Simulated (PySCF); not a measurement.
## Geometry relaxation, with input and output: C8H16Cl2O2Zn (part 2 of 2)

Continued. System: C8H16Cl2O2Zn (ZnCl2(THF)2), SMILES [Cl][Zn]([Cl])(<-[O]1CCCC1)<-[O]1CCCC1. Method: PBE0-D3(BJ)/def2-SVP geometry optimisation, gas phase (PySCF 2.14.0). It belongs to a series of runs on one base structure; here: donor: NH3 to THF.

## Trajectory as extended XYZ, continued
```
29
Properties=species:S:1:pos:R:3:forces:R:3 step=20 energy=-86067.71754
Zn    0.7605   -0.2015    0.5887   -0.1058   0.0731   0.0744
Cl    0.2306   -0.7500    2.6514    0.0401  -0.0161   0.0261
Cl    2.6367    0.1007   -0.5178   -0.0558  -0.0126   0.0084
O    -0.3305    1.5581    0.2612    0.0239  -0.0351  -0.1233
C     0.3417    2.6957   -0.3129    0.1259   0.0222   0.0315
C     0.0854    3.8598    0.6496    0.0094   0.0014   0.0544
C    -0.4578    3.1698    1.9035   -0.0955   0.0239  -0.1213
C    -1.2155    2.0128    1.2880   -0.0238   0.0142   0.0777
H    -0.0539    2.8758   -1.3246   -0.0564  -0.0017   0.0137
H     1.4043    2.4267   -0.4058   -0.0170  -0.0137  -0.0057
H     0.9939    4.4488    0.8366    0.0164  -0.0161   0.0122
H    -0.6718    4.5459    0.2407   -0.0095   0.0039  -0.0157
H     0.3569    2.7720    2.5265    0.0254  -0.0201   0.0457
H    -1.0914    3.8201    2.5226    0.0260   0.0099   0.0066
H    -1.4056    1.1660    1.9606    0.0485  -0.0074   0.0113
H    -2.1629    2.3474    0.8283   -0.0060  -0.0260  -0.0131
O    -0.3789   -1.5241   -0.5560    0.0851   0.0239  -0.1118
C    -0.7690   -2.7789    0.0322   -0.0448   0.0331   0.0281
C     0.0008   -3.8636   -0.7343    0.0078  -0.0251   0.0118
C     0.9161   -3.0746   -1.6746   -0.0230   0.0738   0.0421
C     0.1434   -1.7848   -1.8644    0.0041  -0.0426  -0.0086
H    -1.8597   -2.8894   -0.0748   -0.0041   0.0119  -0.0235
H    -0.5349   -2.7063    1.1033    0.0360  -0.0376   0.0032
H     0.5638   -4.5292   -0.0657    0.0088   0.0198   0.0348
H    -0.6946   -4.4931   -1.3081   -0.0163  -0.0127  -0.0194
H     1.8717   -2.8279   -1.1854    0.0118  -0.0135  -0.0212
H     1.1318   -3.5994   -2.6146    0.0030   0.0010  -0.0309
H     0.7669   -0.9270   -2.1511    0.0017  -0.0115   0.0135
H    -0.6973   -1.8921   -2.5725   -0.0159  -0.0203  -0.0008
29
Properties=species:S:1:pos:R:3:forces:R:3 step=22 energy=-86067.72313
Zn    0.6108   -0.1627    0.3935   -0.0848  -0.0810   0.0859
Cl    0.1619   -0.7911    2.4601    0.0080   0.0050   0.0139
Cl    2.4706    0.1691   -0.7267    0.0585  -0.0536  -0.0198
O    -0.4069    1.6275    0.2011   -0.0501   0.0742  -0.0586
C     0.3594    2.7841   -0.1914   -0.0348   0.0233   0.0791
C     0.3031    3.7479    1.0044   -0.0045   0.0267  -0.0608
C    -0.4139    2.9423    2.0889   -0.0286  -0.0197  -0.0016
C    -1.2830    2.0146    1.2674    0.0553  -0.0050  -0.0234
H    -0.1026    3.2142   -1.0919   -0.0133   0.0177  -0.0598
H     1.3653    2.4229   -0.4461    0.0023   0.0389   0.0016
H     1.3004    4.0865    1.3179    0.0165  -0.0349  -0.0107
H    -0.2796    4.6436    0.7413    0.0075   0.0144   0.0177
H     0.2957    2.3202    2.6544    0.0244  -0.0069   0.0563
H    -0.9756    3.5631    2.8006   -0.0174   0.0019  -0.0192
H    -1.5928    1.1008    1.7907    0.0174  -0.0117  -0.0023
H    -2.1611    2.5250    0.8338   -0.0172   0.0076   0.0246
O    -0.5322   -1.4743   -0.7934    0.2528   0.0144  -0.0044
C    -0.8918   -2.7167   -0.1705   -0.0499  -0.0994   0.0341
C     0.1065   -3.7652   -0.6872   -0.0033   0.0753  -0.0190
C     0.9413   -3.0039   -1.7286    0.0303  -0.0064  -0.0078
C     0.0785   -1.7997   -2.0497   -0.0818   0.0074  -0.0128
H    -1.9243   -2.9604   -0.4649   -0.0429   0.0117  -0.0042
H    -0.8506   -2.5520    0.9146   -0.0379   0.0025  -0.0036
H     0.7331   -4.1624    0.1230    0.0094   0.0078   0.0055
H    -0.4260   -4.6136   -1.1400   -0.0024  -0.0179   0.0028
H     1.8869   -2.6444   -1.2951    0.0008   0.0041   0.0025
H     1.1810   -3.6030   -2.6181   -0.0045  -0.0034  -0.0008
H     0.6472   -0.9217   -2.3822   -0.0072   0.0082  -0.0024
H    -0.7206   -2.0331   -2.7752   -0.0027  -0.0010  -0.0129
29
Properties=species:S:1:pos:R:3:forces:R:3 step=24 energy=-86067.73868
Zn    0.6625   -0.1757    0.4463   -0.0365  -0.0314   0.0412
Cl    0.2050   -0.8116    2.5080   -0.0201   0.0173  -0.0334
Cl    2.5251    0.1337   -0.6754    0.0335   0.0220  -0.0093
O    -0.3704    1.6158    0.2136   -0.0390   0.0391   0.0056
C     0.3445    2.7976   -0.1956   -0.0280  -0.0419  -0.0223
C     0.2701    3.7687    0.9919   -0.0243  -0.0001  -0.0201
C    -0.4417    2.9612    2.0816    0.0738  -0.0528   0.0593
C    -1.2645    1.9840    1.2705    0.0081  -0.0123  -0.0185
H    -0.1475    3.2016   -1.0951    0.0250   0.0024   0.0004
H     1.3611    2.4767   -0.4608    0.0095  -0.0111  -0.0096
H     1.2650    4.1130    1.3068   -0.0013  -0.0049   0.0008
H    -0.3193    4.6579    0.7208    0.0239   0.0044   0.0173
H     0.2792    2.3789    2.6791   -0.0198   0.0302  -0.0101
H    -1.0359    3.5778    2.7700   -0.0277   0.0059  -0.0268
H    -1.5333    1.0652    1.8083   -0.0059   0.0079   0.0007
H    -2.1648    2.4484    0.8297   -0.0044   0.0003   0.0128
O    -0.4628   -1.4664   -0.7632    0.0261   0.0278   0.0314
C    -0.8915   -2.7069   -0.1801    0.0375   0.0215  -0.0262
C     0.0848   -3.7710   -0.7036   -0.0172  -0.0257  -0.0159
C     0.9316   -3.0265   -1.7502    0.0311  -0.0240  -0.0232
C     0.1116   -1.7838   -2.0357   -0.0443   0.0116   0.0112
H    -1.9265   -2.8988   -0.5072    0.0026  -0.0014  -0.0028
H    -0.8719   -2.5712    0.9095   -0.0227   0.0160   0.0024
H     0.7073   -4.1763    0.1064    0.0066  -0.0013  -0.0182
H    -0.4654   -4.6111   -1.1531    0.0209  -0.0022   0.0264
H     1.8983   -2.7114   -1.3290   -0.0064   0.0002   0.0103
H     1.1317   -3.6216   -2.6527   -0.0125   0.0032   0.0131
H     0.7056   -0.9185   -2.3569    0.0047  -0.0048  -0.0008
H    -0.7074   -1.9719   -2.7531    0.0068   0.0043   0.0044
29
Properties=species:S:1:pos:R:3:forces:R:3 step=27 energy=-86067.74709
Zn    0.5000   -0.1489    0.3340    0.0497   0.0596   0.0033
Cl   -0.0004   -0.8680    2.3574    0.0028  -0.0073   0.0081
Cl    2.3960    0.2041   -0.7346   -0.0097  -0.0065   0.0111
O    -0.5092    1.6826    0.1925    0.0042  -0.0664  -0.0152
C     0.2779    2.8421   -0.1222    0.0151   0.0440  -0.0440
C     0.4646    3.5959    1.2043    0.0242  -0.0284   0.0114
C    -0.3805    2.7986    2.2101   -0.0282   0.0294  -0.0029
C    -1.3282    2.0244    1.3154    0.0102   0.0093   0.0406
H    -0.2720    3.4427   -0.8662   -0.0206  -0.0189   0.0344
H     1.2097    2.4790   -0.5767    0.0012   0.0035   0.0137
H     1.5210    3.6335    1.5040    0.0074  -0.0071  -0.0061
H     0.1109    4.6331    1.1148   -0.0023   0.0099  -0.0098
H     0.2369    2.0740    2.7629   -0.0024  -0.0008  -0.0039
H    -0.9020    3.4315    2.9416    0.0014   0.0075  -0.0085
H    -1.6938    1.0901    1.7602   -0.0048  -0.0090  -0.0178
H    -2.1767    2.6371    0.9624    0.0061   0.0047  -0.0104
O    -0.5371   -1.4301   -0.9381   -0.0719  -0.0554  -0.0190
C    -0.9602   -2.6767   -0.3692   -0.0218  -0.0076  -0.0222
C     0.1876   -3.6496   -0.6525    0.0102   0.0276   0.0224
C     0.9655   -2.9805   -1.8058   -0.0026  -0.0109   0.0030
C     0.1072   -1.7772   -2.1693    0.0237   0.0306   0.0066
H    -1.8898   -2.9808   -0.8799    0.0047   0.0011   0.0069
H    -1.1637   -2.4978    0.6944    0.0211  -0.0135   0.0037
H     0.8276   -3.7631    0.2338   -0.0154   0.0216   0.0248
H    -0.1933   -4.6467   -0.9138   -0.0033  -0.0047  -0.0192
H     1.9426   -2.6174   -1.4556    0.0047  -0.0093  -0.0069
H     1.1347   -3.6472   -2.6624   -0.0140  -0.0022  -0.0118
H     0.6818   -0.9044   -2.5043    0.0034   0.0005   0.0139
H    -0.6767   -2.0224   -2.9068    0.0069  -0.0016  -0.0063
29
Properties=species:S:1:pos:R:3:forces:R:3 step=29 energy=-86067.75577
Zn    0.4533   -0.1339    0.3170    0.0787  -0.0223   0.0238
Cl   -0.0479   -0.8938    2.3278   -0.0102   0.0178  -0.0047
Cl    2.3602    0.2350   -0.7303    0.0032  -0.0049   0.0136
O    -0.5500    1.6870    0.2019   -0.0221  -0.0288  -0.0264
C     0.2327    2.8439   -0.1233    0.0179   0.0143   0.0287
C     0.5368    3.5233    1.2190    0.0037   0.0300  -0.0063
C    -0.3877    2.8088    2.2227   -0.0240   0.0016  -0.0251
C    -1.3540    2.0510    1.3291   -0.0002   0.0025  -0.0203
H    -0.3726    3.4887   -0.7803   -0.0128   0.0128  -0.0235
H     1.1187    2.4899   -0.6665   -0.0052   0.0097  -0.0122
H     1.5944    3.4081    1.4946   -0.0066  -0.0275  -0.0018
H     0.3268    4.6013    1.1630    0.0128  -0.0010   0.0029
H     0.1717    2.0756    2.8212    0.0197  -0.0080   0.0244
H    -0.8979    3.4976    2.9101   -0.0008  -0.0057   0.0003
H    -1.7465    1.1261    1.7708    0.0156  -0.0005   0.0119
H    -2.1850    2.6838    0.9708   -0.0059   0.0015   0.0054
O    -0.5399   -1.4273   -0.9850   -0.0736   0.0192  -0.0110
C    -0.9775   -2.6680   -0.4197   -0.0093  -0.0241  -0.0287
C     0.2184   -3.5968   -0.5903    0.0389  -0.0104   0.0050
C     0.9645   -3.0199   -1.8143    0.0116   0.0269   0.0568
C     0.1489   -1.7852   -2.1897   -0.0033   0.0232   0.0071
H    -1.8551   -3.0116   -0.9933   -0.0192  -0.0028   0.0041
H    -1.2594   -2.4798    0.6238   -0.0075   0.0253   0.0052
H     0.8496   -3.5417    0.3088    0.0027  -0.0223  -0.0034
H    -0.0919   -4.6427   -0.7210    0.0064  -0.0039  -0.0046
H     1.9808   -2.7095   -1.5331    0.0047  -0.0071  -0.0224
H     1.0408   -3.7263   -2.6525   -0.0146  -0.0139   0.0127
H     0.7589   -0.9245   -2.4905   -0.0030   0.0039   0.0003
H    -0.6105   -2.0012   -2.9601    0.0025  -0.0055  -0.0117
29
Properties=species:S:1:pos:R:3:forces:R:3 step=32 energy=-86067.76340
Zn    0.4109   -0.1433    0.3506   -0.0021  -0.0282  -0.0174
Cl   -0.1475   -0.8475    2.3633    0.0127  -0.0035  -0.0101
Cl    2.3503    0.1900   -0.6481   -0.0125  -0.0083   0.0063
O    -0.5956    1.6692    0.1585    0.0058   0.0608  -0.0486
C     0.2124    2.7940   -0.2179   -0.0218  -0.0211   0.0339
C     0.6836    3.3986    1.1068   -0.0283   0.0087  -0.0105
C    -0.3161    2.8464    2.1460    0.0348  -0.0151   0.0166
C    -1.3414    2.1032    1.3021    0.0057  -0.0189  -0.0112
H    -0.4244    3.4901   -0.7893    0.0050   0.0030   0.0041
H     1.0216    2.4159   -0.8556   -0.0046   0.0078  -0.0100
H     1.7068    3.0681    1.3340    0.0066  -0.0035  -0.0084
H     0.6872    4.4969    1.0618    0.0115  -0.0034   0.0076
H     0.1789    2.1242    2.8122   -0.0204   0.0155   0.0055
H    -0.7758    3.6258    2.7691   -0.0019   0.0107  -0.0106
H    -1.7569    1.2113    1.7879    0.0012  -0.0029  -0.0065
H    -2.1556    2.7595    0.9487   -0.0021  -0.0028   0.0110
O    -0.6246   -1.4165   -0.9650   -0.0055   0.0081   0.0310
C    -1.0285   -2.6594   -0.3755    0.0248   0.0305   0.0222
C     0.2263   -3.5147   -0.4652   -0.0227  -0.0103   0.0055
C     0.9068   -3.0236   -1.7592   -0.0338   0.0190  -0.0134
C     0.1026   -1.7770   -2.1467    0.0192  -0.0421  -0.0113
H    -1.8650   -3.0680   -0.9695    0.0128  -0.0013   0.0006
H    -1.3613   -2.4467    0.6487   -0.0021  -0.0060  -0.0066
H     0.8549   -3.3058    0.4140    0.0121  -0.0166  -0.0054
H     0.0045   -4.5909   -0.4721   -0.0112   0.0031   0.0081
H     1.9575   -2.7583   -1.5799   -0.0016   0.0069   0.0132
H     0.8737   -3.7769   -2.5589    0.0219  -0.0005  -0.0013
H     0.7246   -0.9179   -2.4265    0.0021  -0.0013  -0.0027
H    -0.6295   -1.9889   -2.9439   -0.0056   0.0119   0.0081
29
Properties=species:S:1:pos:R:3:forces:R:3 step=34 energy=-86067.76668
Zn    0.4468   -0.1281    0.3373   -0.0202   0.0354  -0.0433
Cl   -0.1041   -0.8018    2.3582    0.0053  -0.0168   0.0324
Cl    2.3760    0.1878   -0.6787   -0.0086   0.0078  -0.0005
O    -0.5703    1.6900    0.1059   -0.0082  -0.0351  -0.0214
C     0.2402    2.8161   -0.2512    0.0082   0.0209  -0.0126
C     0.7002    3.4061    1.0836    0.0233  -0.0355   0.0067
C    -0.3167    2.8543    2.1056   -0.0170   0.0239   0.0303
C    -1.3296    2.1116    1.2445    0.0139  -0.0061   0.0251
H    -0.3869    3.5210   -0.8239   -0.0108  -0.0121   0.0254
H     1.0530    2.4445   -0.8883    0.0084  -0.0012   0.0086
H     1.7173    3.0615    1.3188   -0.0007  -0.0039  -0.0035
H     0.7196    4.5041    1.0514   -0.0032   0.0118  -0.0055
H     0.1608    2.1336    2.7855    0.0114   0.0071  -0.0102
H    -0.7863    3.6361    2.7189   -0.0066   0.0071  -0.0214
H    -1.7427    1.2142    1.7224   -0.0028  -0.0005  -0.0136
H    -2.1465    2.7641    0.8909    0.0029   0.0055  -0.0044
O    -0.6127   -1.4127   -0.9361    0.0188  -0.0068  -0.0124
C    -1.0449   -2.6363   -0.3296   -0.0183   0.0037   0.0124
C     0.1804   -3.5340   -0.4178    0.0100   0.0132   0.0039
C     0.8785   -3.0629   -1.7117   -0.0176  -0.0497   0.0031
C     0.0999   -1.8080   -2.1158    0.0140   0.0167  -0.0232
H    -1.8934   -3.0285   -0.9170   -0.0015  -0.0016   0.0044
H    -1.3712   -2.4025    0.6916    0.0162  -0.0089   0.0116
H     0.8209   -3.3555    0.4591   -0.0125   0.0156   0.0078
H    -0.0824   -4.6007   -0.4247   -0.0101  -0.0043  -0.0200
H     1.9316   -2.8135   -1.5241   -0.0004   0.0192   0.0125
H     0.8441   -3.8225   -2.5056    0.0134   0.0039  -0.0024
H     0.7394   -0.9670   -2.4117   -0.0004  -0.0028  -0.0020
H    -0.6406   -2.0130   -2.9071   -0.0071  -0.0065   0.0124
29
Properties=species:S:1:pos:R:3:forces:R:3 step=37 energy=-86067.76691
Zn    0.4249   -0.0985    0.2961   -0.0100  -0.0054   0.0031
Cl   -0.0824   -0.7499    2.3421   -0.0049   0.0075  -0.0109
Cl    2.3453    0.2163   -0.7373    0.0122  -0.0031  -0.0020
O    -0.5859    1.7179    0.0499    0.0072  -0.0187   0.0635
C     0.2396    2.8304   -0.3179    0.0055  -0.0011  -0.0176
C     0.7519    3.3884    1.0082   -0.0083   0.0344  -0.0026
C    -0.2872    2.9045    2.0429    0.0040  -0.0117  -0.0141
C    -1.3171    2.1561    1.2028   -0.0078   0.0157  -0.0248
H    -0.3921    3.5566   -0.8565   -0.0071   0.0034  -0.0070
H     1.0254    2.4503   -0.9830   -0.0052   0.0055  -0.0062
H     1.7487    2.9798    1.2284   -0.0083  -0.0178  -0.0017
H     0.8398    4.4835    0.9722    0.0138  -0.0074   0.0059
H     0.1692    2.2042    2.7566    0.0000   0.0014   0.0108
H    -0.7437    3.7258    2.6123   -0.0024  -0.0016   0.0029
H    -1.7311    1.2662    1.6933    0.0067  -0.0015   0.0046
H    -2.1341    2.8123    0.8570   -0.0010  -0.0013   0.0010
O    -0.6202   -1.4318   -0.9359    0.0280   0.0123  -0.0061
C    -1.0787   -2.6221   -0.2834   -0.0116  -0.0018  -0.0008
C     0.1334   -3.5408   -0.3154   -0.0004  -0.0044  -0.0074
C     0.8692   -3.1279   -1.6075    0.0092   0.0237   0.0036
C     0.1114   -1.8854   -2.0843   -0.0126  -0.0078   0.0171
H    -1.9284   -3.0246   -0.8618    0.0004  -0.0022   0.0004
H    -1.4065   -2.3441    0.7262   -0.0059   0.0107  -0.0053
H     0.7532   -3.3362    0.5706    0.0057  -0.0191  -0.0004
H    -0.1469   -4.6030   -0.2942   -0.0017   0.0030   0.0040
H     1.9169   -2.8706   -1.3984   -0.0035   0.0000   0.0024
H     0.8577   -3.9179   -2.3715    0.0082  -0.0013   0.0000
H     0.7648   -1.0634   -2.4022   -0.0046  -0.0018  -0.0132
H    -0.6170   -2.1182   -2.8786   -0.0055  -0.0096   0.0007
29
Properties=species:S:1:pos:R:3:forces:R:3 step=39 energy=-86067.76725
Zn    0.4143   -0.0984    0.2928    0.0036  -0.0025   0.0063
Cl   -0.0979   -0.7457    2.3391    0.0006  -0.0008  -0.0096
Cl    2.3376    0.2157   -0.7388   -0.0040  -0.0008   0.0041
O    -0.5947    1.7191    0.0580    0.0083   0.0001   0.0143
C     0.2277    2.8296   -0.3250   -0.0110  -0.0107  -0.0079
C     0.7568    3.3892    0.9938   -0.0117   0.0127  -0.0009
C    -0.2755    2.9153    2.0404    0.0052  -0.0015  -0.0082
C    -1.3152    2.1657    1.2137    0.0015   0.0050  -0.0016
H    -0.4097    3.5549   -0.8589   -0.0023  -0.0026   0.0028
H     1.0044    2.4456   -0.9984   -0.0003   0.0060  -0.0033
H     1.7513    2.9705    1.2045   -0.0014  -0.0088   0.0001
H     0.8544    4.4832    0.9547    0.0130  -0.0020   0.0019
H     0.1845    2.2176    2.7547   -0.0028   0.0061   0.0043
H    -0.7241    3.7415    2.6091   -0.0006  -0.0007   0.0006
H    -1.7261    1.2797    1.7136    0.0014  -0.0008  -0.0017
H    -2.1335    2.8221    0.8713   -0.0008  -0.0008   0.0002
O    -0.6219   -1.4371   -0.9401    0.0074   0.0057  -0.0020
C    -1.0811   -2.6264   -0.2854    0.0027   0.0059   0.0016
C     0.1338   -3.5431   -0.3090   -0.0094   0.0046   0.0038
C     0.8770   -3.1290   -1.5966   -0.0018   0.0087  -0.0069
C     0.1127   -1.8949   -2.0839    0.0007  -0.0104   0.0013
H    -1.9271   -3.0325   -0.8668    0.0023  -0.0023   0.0016
H    -1.4152   -2.3439    0.7209   -0.0008   0.0008  -0.0018
H     0.7479   -3.3386    0.5808    0.0030  -0.0104   0.0010
H    -0.1448   -4.6057   -0.2888   -0.0053   0.0005  -0.0026
H     1.9212   -2.8632   -1.3814   -0.0028   0.0041   0.0077
H     0.8765   -3.9220   -2.3576    0.0117  -0.0002  -0.0010
H     0.7610   -1.0717   -2.4090   -0.0020  -0.0023  -0.0099
H    -0.6137   -2.1399   -2.8768   -0.0043  -0.0026   0.0058
```

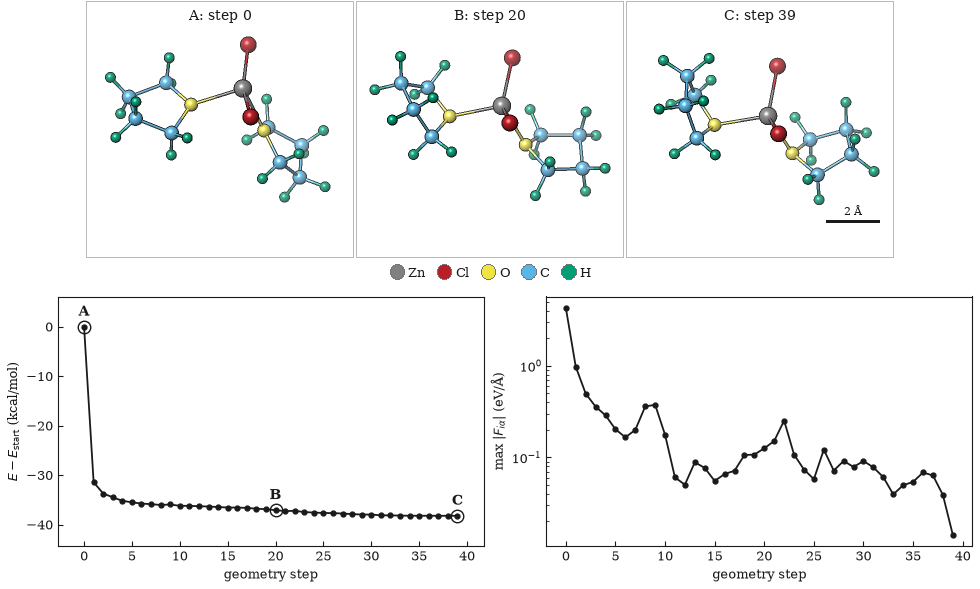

Fig. 1: Frames of the relaxation (ball-and-stick view, seen at a tilt) above the curves, on which the letters mark them (steps are counted from 0).

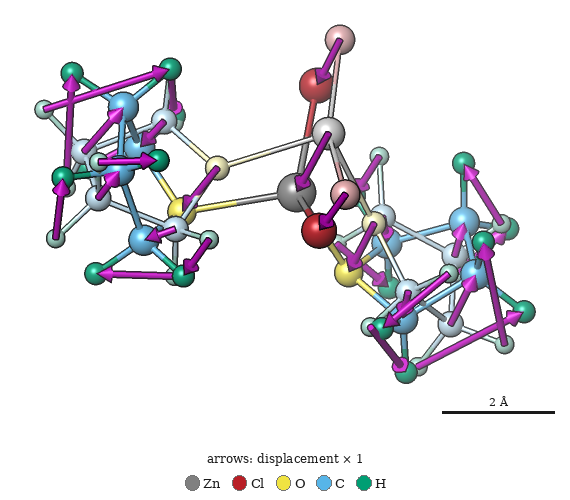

Fig. 2: Start (faint) and end (solid) with the displacements as pink arrows, at true length (ball-and-stick view, seen at a tilt). The two geometries are laid on each other by the best rigid fit. Over 39 geometry steps the energy falls by 38.2 kcal/mol. The largest force component goes from 4.3 to 0.014 eV/Å. The atom that moves furthest after the best rigid fit is H24 (2.49 Å). By element the largest moves are H 2.49 Å, Zn 1.48 Å, O 1.26 Å, C 1.25 Å, Cl 1.05 Å. Among the contacts that change: Zn1–O4 2.219 → 2.092 Å, C5–H9 0.997 → 1.103 Å, C18–H22 1.007 → 1.104 Å, C7–H13 1.023 → 1.099 Å. Among the angles that change: Cl2–Zn1–Cl3 156.5° → 132.7°, Zn1–O4–C5 130.1° → 115.2°, O4–Zn1–O17 90.2° → 104.5°. (Atoms are counted from 1 in the order of the input.)

## Results in brief

| quantity | value |
| --- | --- |
| outcome | converged |
| total energy | −3162.932134 hartree |
| dipole moment | 4.15 D |
| point group | C1 |
| wall time | 18 min (CPU time 40 min) |
| peak memory | 2.5 GiB |

Hardware: 2 threads of Intel Xeon 6975P-C. The host was shared with other jobs.
